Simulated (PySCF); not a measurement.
# C₃H₁₂BOPSi: a changed input and its effect

System: C₃H₁₂BOPSi.
Method of run A: GIAO PBE0/pcSseg-1 NMR shielding, non-relativistic, gas phase (PySCF 2.14.0).

The geometry comes from this level: GFN2-xTB. Text and figures count atoms from 1; the logs count them from 0 in places.

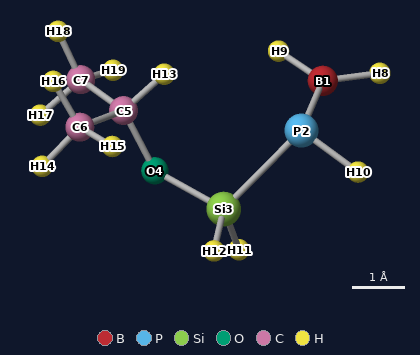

Fig. 1: The structure as given in the input (ball-and-stick view, seen at a tilt; atoms are numbered from 1 in the order of the input).

### Input file, run A
```
{"job": {"kind": "nmr", "xc": "PBE0", "basis": "pcSseg-1"}, "charge": 0, "multiplicity": 1}
B      3.003471     0.241198     0.783515
P      2.281719    -1.092883    -0.235928
Si     0.793311    -0.128944    -1.602681
O     -0.394033     0.516144    -0.727796
C     -0.996955     0.049603     0.457709
C     -2.058779    -0.993062     0.129373
C     -1.588325     1.249760     1.187987
H      4.161351     0.379230     0.863313
H      2.285214     0.875050     1.458043
H      3.279711    -1.392372    -1.136392
H      1.229675     1.049827    -2.343578
H      0.351613    -1.227297    -2.469811
H     -0.218011    -0.414216     1.082607
H     -2.788062    -0.569479    -0.557008
H     -1.595714    -1.856238    -0.341729
H     -2.565067    -1.311010     1.036401
H     -2.364653     1.705665     0.578221
H     -2.013356     0.939539     2.138523
H     -0.812912     1.988735     1.371540
```

The first line tells a small driver script what to run in PySCF; the rest is the geometry in Å.

Command:
```bash
OMP_NUM_THREADS=1 python <driver script> task.json out
```

Hardware: 1 CPU thread, shared host.

### Output (run A)
```
coarse grid: 16120 points
cycle   1  E = -851.7515837168  dE =  5.759e-01  |g| = 7.164e-01  |ddm| = 3.721e+00
cycle   2  E = -851.6064901244  dE =  1.451e-01  |g| = 1.128e+00  |ddm| = 1.676e+00
cycle   3  E = -851.8518442606  dE = -2.454e-01  |g| = 1.268e-01  |ddm| = 1.204e+00
cycle   4  E = -851.8549740743  dE = -3.130e-03  |g| = 3.844e-02  |ddm| = 1.327e-01
cycle   5  E = -851.8553308665  dE = -3.568e-04  |g| = 5.717e-03  |ddm| = 3.776e-02
cycle   6  E = -851.8553387326  dE = -7.866e-06  |g| = 2.419e-03  |ddm| = 1.077e-02
final grid: 144360 points
cycle   7  E = -851.9059914438  dE = -3.146e-05  |g| = 1.202e-02  |ddm| = 2.995e-02
cycle   8  E = -851.9059651597  dE =  2.628e-05  |g| = 1.652e-02  |ddm| = 2.248e-02
cycle   9  E = -851.9060238322  dE = -5.867e-05  |g| = 1.491e-03  |ddm| = 1.369e-02
cycle  10  E = -851.9060242768  dE = -4.445e-07  |g| = 2.379e-04  |ddm| = 1.525e-03
cycle  11  E = -851.9060242909  dE = -1.417e-08  |g| = 7.816e-05  |ddm| = 3.869e-04
cycle  12  E = -851.9060242927  dE = -1.760e-09  |g| = 2.317e-05  |ddm| = 1.251e-04
cycle  13  E = -851.9060242928  dE = -1.573e-10  |g| = 4.310e-06  |ddm| = 2.565e-05
converged SCF energy = -851.9060242928

GIAO shielding tensors (ppm)
atom      isotropic    diamagn.    paramagn.     s11        s22        s33       span
  0 B       13.857     197.990    -184.133    -95.807     -9.774    147.152    242.960
  1 P      480.208     971.818    -491.610    328.292    507.747    604.584    276.292
  2 Si     378.924     881.332    -502.408    324.366    351.504    460.902    136.536
  3 O      278.475     400.206    -121.731    227.994    303.087    304.345     76.351
  4 C      116.605     243.161    -126.556     88.608    106.321    154.886     66.278
  5 C      161.655     249.081     -87.426    145.246    154.148    185.571     40.325
  6 C      159.419     247.843     -88.424    140.365    151.466    186.426     46.061
  7 H       22.806      29.680      -6.874     13.885     26.704     27.830     13.946
  8 H       23.115      31.555      -8.440     13.484     26.577     29.285     15.802
  9 H       28.977      30.948      -1.971     24.506     26.324     36.101     11.595
 10 H       26.234      30.323      -4.089     22.055     24.932     31.714      9.659
 11 H       26.090      30.252      -4.162     22.176     24.931     31.164      8.988
 12 H       27.276      34.079      -6.803     23.425     28.698     29.704      6.279
 13 H       30.541      30.353       0.189     27.825     28.386     35.413      7.588
 14 H       30.027      31.282      -1.254     25.338     29.393     35.351     10.012
 15 H       30.622      29.937       0.684     26.524     28.241     37.100     10.576
 16 H       30.345      30.052       0.293     27.340     28.543     35.152      7.812
 17 H       30.678      29.784       0.894     26.659     28.209     37.167     10.507
 18 H       30.022      30.758      -0.736     25.667     28.455     35.942     10.275
```

Run B used a changed input.

### The two runs side by side

| quantity | run A | run B |
| --- | --- | --- |
| outcome | converged | converged |
| total energy (hartree) | −851.906024 | −851.937247 |
| HOMO (eV) | −7.43 | −7.37 |
| LUMO (eV) | −1.76 | −1.75 |
| dipole moment (D) | 0.68 | 0.74 |
| shielding of B1 (ppm) | 13.9 | 31.9 |
| shielding of P2 (ppm) | 480.2 | 519.2 |
| shielding of Si3 (ppm) | 378.9 | 419.4 |
| shielding of O4 (ppm) | 278.5 | 284.7 |
| shielding of C5 (ppm) | 116.6 | 130.5 |
| shielding of C6 (ppm) | 161.7 | 174.0 |
| shielding of C7 (ppm) | 159.4 | 171.9 |
| SCF iterations | 13 | 13 |
| basis functions | 193 | 206 |
| wall time (shared host) | 23 s | 22 s |

What was changed in the input?

The change (lines with − go, lines with + come):
```diff
-"basis": "pcSseg-1"
+"basis": "6-31++G**"
+"pop": false
```

The total energy of run B is 19.6 kcal/mol lower, which measures the change of settings and not a stability. The HOMO goes from −7.43 to −7.37 eV. The dipole moment goes from 0.68 to 0.74 D. Of all shieldings, the largest change is that of Si3, by +40.5 ppm. The number of SCF iterations is the same. The basis functions go from 193 to 206.

### Output (run B)
```
coarse grid: 16120 points
cycle   1  E = -851.9079864440  dE =  5.730e-01  |g| = 6.845e-01  |ddm| = 4.455e+00
cycle   2  E = -851.7587834950  dE =  1.492e-01  |g| = 1.103e+00  |ddm| = 4.427e+00
cycle   3  E = -852.0072121359  dE = -2.484e-01  |g| = 1.262e-01  |ddm| = 3.365e+00
cycle   4  E = -852.0105673860  dE = -3.355e-03  |g| = 3.610e-02  |ddm| = 2.665e-01
cycle   5  E = -852.0109044236  dE = -3.370e-04  |g| = 5.936e-03  |ddm| = 7.920e-02
cycle   6  E = -852.0109141128  dE = -9.689e-06  |g| = 2.164e-03  |ddm| = 2.300e-02
final grid: 144360 points
cycle   7  E = -851.9372161970  dE = -2.838e-05  |g| = 1.084e-02  |ddm| = 8.856e-02
cycle   8  E = -851.9371953433  dE =  2.085e-05  |g| = 1.437e-02  |ddm| = 4.451e-02
cycle   9  E = -851.9372470625  dE = -5.172e-05  |g| = 1.317e-03  |ddm| = 2.737e-02
cycle  10  E = -851.9372474295  dE = -3.670e-07  |g| = 2.583e-04  |ddm| = 3.099e-03
cycle  11  E = -851.9372474452  dE = -1.572e-08  |g| = 7.439e-05  |ddm| = 9.770e-04
cycle  12  E = -851.9372474469  dE = -1.693e-09  |g| = 2.368e-05  |ddm| = 2.676e-04
cycle  13  E = -851.9372474471  dE = -1.742e-10  |g| = 4.585e-06  |ddm| = 6.787e-05
converged SCF energy = -851.9372474471

GIAO shielding tensors (ppm)
atom      isotropic    diamagn.    paramagn.     s11        s22        s33       span
  0 B       31.931     192.084    -160.154    -68.707     10.925    153.575    222.281
  1 P      519.199     972.077    -452.877    381.579    543.072    632.947    251.368
  2 Si     419.391     882.221    -462.831    367.918    394.045    496.210    128.292
  3 O      284.700     394.872    -110.172    243.671    303.233    307.196     63.525
  4 C      130.496     252.659    -122.164    103.072    121.557    166.857     63.785
  5 C      173.969     243.624     -69.656    158.419    166.485    197.002     38.582
  6 C      171.896     242.841     -70.945    153.221    164.577    197.890     44.670
  7 H       22.850      28.884      -6.033     13.949     26.821     27.781     13.832
  8 H       23.130      30.143      -7.014     13.599     26.652     29.138     15.540
  9 H       29.020      30.973      -1.953     24.497     26.348     36.216     11.719
 10 H       26.207      30.220      -4.012     22.105     24.927     31.590      9.485
 11 H       26.115      30.510      -4.395     22.425     24.924     30.997      8.572
 12 H       27.068      35.624      -8.557     23.246     28.415     29.542      6.296
 13 H       30.699      29.994       0.705     28.028     28.630     35.441      7.413
 14 H       30.177      29.302       0.875     25.439     29.661     35.431      9.991
 15 H       30.720      30.322       0.398     26.551     28.512     37.097     10.546
 16 H       30.520      29.713       0.807     27.428     28.934     35.197      7.769
 17 H       30.762      30.060       0.702     26.704     28.384     37.197     10.493
 18 H       30.198      28.671       1.527     25.667     28.806     36.121     10.454
```

Hardware for the timed runs behind this: one thread of Intel Xeon 6975P-C. The machines were shared with other jobs.
